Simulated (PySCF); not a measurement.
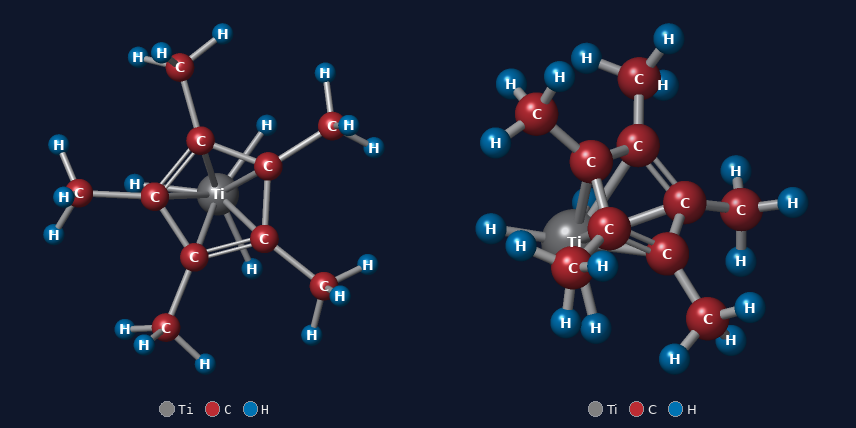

The same structure drawn twice, from different directions.

Charge 0, singlet. The computed structure is the end point of a PBE0-D3(BJ)/def2-SVP optimisation. No frequency run is at hand to confirm it as a minimum.

Identify the structure.

The molecule is C10H18Ti. As SMILES it reads `C[c]12->[TiH3+]345<-[c]1(C)[c]->3(C)[c-]->4(C)[c]->52C`. Coordination, clear cases only: 5 C tetrahedral.

Timing: the PBE0-D3(BJ)/def2-SVP geometry optimisation behind this (29 atoms in its input) took 4.8 min of wall time on 2 threads of Intel Xeon Platinum 8488C, with a peak memory of 1.7 GiB. The host was shared, so the time is rough.
